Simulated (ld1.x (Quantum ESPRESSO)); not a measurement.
## Pseudopotential generation, with input and output: Ni

Nickel (Ni, Z = 28), core [Ar], reference valence 3d8 4s1.5 4p0 (an ion of charge +0.5), valence charge 10. Level asked for: PAW potential, PBEsol, scalar-relativistic, made with ld1.x (Quantum ESPRESSO) 7.5.

## The input
```
 &input
   title='Ni', zed=28., rel=1, dft='PBESOL', iswitch=3,
   config='[Ar] 3d8 4s1.5 4p0 4f-2',
   nld=4, rlderiv=2.90, eminld=-3.0, emaxld=5.0, deld=0.02
 /
 &inputp
   pseudotype=3, lpaw=.true., tm=.true., lloc=-1, rcloc=2.00,
   nlcc=.false.,
   which_augfun='PSQ', rmatch_augfun_nc=.true.,
   file_pseudopw='Ni.UPF', file_wfcaegen='ae.wfc', file_wfcncgen='nc.wfc', file_beta='beta', file_chi='chi', file_wfcusgen='us.wfc'
 /
8
4S  1  0   1.50   0.00  1.65  2.25  0.0
4S  1  0   0.00   0.10  1.65  2.25  0.0
4P  2  1   0.00   0.00  1.90  2.60  0.0
4P  2  1   0.00   0.10  1.90  2.60  0.0
3D  3  2   8.00   0.00  1.10  1.30  0.0
3D  3  2   0.00  -0.40  1.10  1.30  0.0
4F  4  3  -2.00  -0.15  2.65  2.65  0.0
4F  4  3  -2.00   0.85  2.65  2.65  0.0
 &test
   configts(1)='3d8 4s1.5 4p0'
 /
```

Hardware: 1 CPU thread, shared host.

Run as:
```bash
ld1.x < Ni.in > Ni.out
```

## Output
```
     Program LD1 v.7.5
     --------------------------- All-electron run ----------------------------

     Ni
     scalar relativistic calculation

     atomic number is 28.00
     dft =PBESOL   lsd =0 sic =0 latt =0  beta=0.20 tr2=1.0E-14
     Exchange-correlation= PBESOL
                           (   1   4  10   8   0   0   0)
     mesh =1195 r(mesh) =  98.77016 a.u. xmin = -7.00 dx = 0.01250
     1 Ry =  13.60569312 eV, c = 137.03599908

     n l     nl                  e(Ry)          e(Ha)          e(eV)
     1 0     1S 1( 2.00)      -603.3294      -301.6647     -8208.7149
     2 0     2S 1( 2.00)       -72.4069       -36.2034      -985.1454
     2 1     2P 1( 6.00)       -62.3607       -31.1804      -848.4609
     3 0     3S 1( 2.00)        -8.4621        -4.2310      -115.1325
     3 1     3P 1( 6.00)        -5.5577        -2.7789       -75.6168
     3 2     3D 1( 8.00)        -0.9727        -0.4864       -13.2343
     4 0     4S 1( 1.50)        -0.6833        -0.3416        -9.2967
     4 1     4P 1( 0.00)        -0.3081        -0.1541        -4.1926

     final scf error:  7.3E-15 reached in  28 iterations

     Etot =   -3038.199279 Ry,   -1519.099640 Ha,  -41336.807037 eV

     Ekin =    3080.075455 Ry,    1540.037728 Ha,   41906.561440 eV
     Encl =   -7286.499008 Ry,   -3643.249504 Ha,  -99137.869449 eV
     Eh   =    1291.834446 Ry,     645.917223 Ha,   17576.303032 eV
     Exc  =    -123.610171 Ry,     -61.805086 Ha,   -1681.802059 eV

     normalization and overlap integrals

     s(1S/1S) =  1.000000  <r> =   0.0541  <r2> =    0.0039  r(max) =   0.0353
     s(2S/2S) =  1.000000  <r> =   0.2451  <r2> =    0.0709  r(max) =   0.2055
     s(2P/2P) =  1.000000  <r> =   0.2154  <r2> =    0.0570  r(max) =   0.1641
     s(3S/3S) =  1.000000  <r> =   0.7408  <r2> =    0.6343  r(max) =   0.6410
     s(3P/3P) =  1.000000  <r> =   0.7792  <r2> =    0.7175  r(max) =   0.6491
     s(3D/3D) =  1.000000  <r> =   1.0017  <r2> =    1.3490  r(max) =   0.6331
     s(4S/4S) =  1.000000  <r> =   2.6490  <r2> =    8.1175  r(max) =   2.1821
     s(4P/4P) =  1.000000  <r> =   3.6185  <r2> =   15.4332  r(max) =   2.8371

     ------------------------ End of All-electron run ------------------------

     --------------------- Generating PAW atomic setup --------------------

      Generating local potential from pseudized AE potential:
      Matching radius rcloc =   2.0000

      Local pseudo, rcloc= 1.999 Estimated cut-off energy=     5.96 Ry

      Computing core charge for PAW:

       r > 0.39 : true rho core
       r < 0.39 : rho core = a sin(br)/r    a=  34.17  b=   5.69

      Integrated core pseudo-charge :  10.23
      Wfc-us  4S rcutus= 2.266  Estimated cut-off energy=     8.76 Ry
      Wfc-us  4S rcutus= 2.266  Estimated cut-off energy=    10.21 Ry
      Wfc-us  4P rcutus= 2.632  Estimated cut-off energy=    10.66 Ry
      Wfc-us  4P rcutus= 2.632  Estimated cut-off energy=    11.36 Ry
      Wfc-us  3D rcutus= 1.307  Estimated cut-off energy=    67.78 Ry
      Wfc-us  3D rcutus= 1.307  Estimated cut-off energy=    72.40 Ry

 %%%%%%%%%%%%%%%%%%%%%%%%%%%%%%%%%%%%%%%%%%%%%%%%%%%%%%%%%%%%%%%%%%%%%%%%%%%%%%
     Error in routine invmat (7):
     error in DGETRF
 %%%%%%%%%%%%%%%%%%%%%%%%%%%%%%%%%%%%%%%%%%%%%%%%%%%%%%%%%%%%%%%%%%%%%%%%%%%%%%

     stopping ...
```

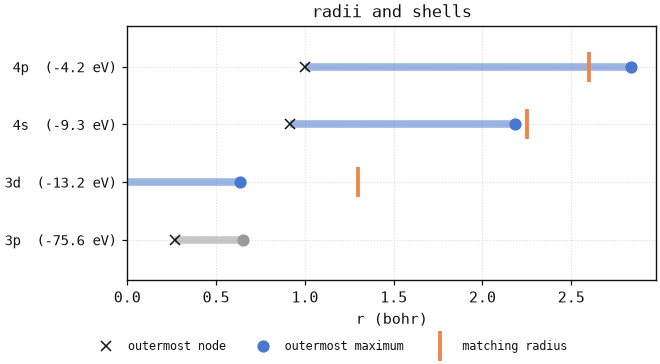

Outer shells of the all-electron reference atom: each bar runs from the outermost node (or the nucleus) to the outermost maximum of u(r); the tick is the radius chosen for the pseudo-wave. Shells without a tick have no pseudo-wave of their own. Levels, nodes and maxima are from ld1.x, scalar-relativistic.

- Radii against the shells: 3d: 1.30 bohr, outside the maximum; 4s: 2.25 bohr, outside the maximum; 4p: 2.60 bohr, between node and maximum.

## Outcome

```tsv
quantity	value
outcome	ended with an error
```

## Diagnosis

The generator stopped with the message “invmat: error in DGETRF”. In words: the matrix B = ⟨φ|χ⟩ of the projectors is singular.

Run time: the run behind this lasted 0.08 s of wall time on one thread (processor not recorded).
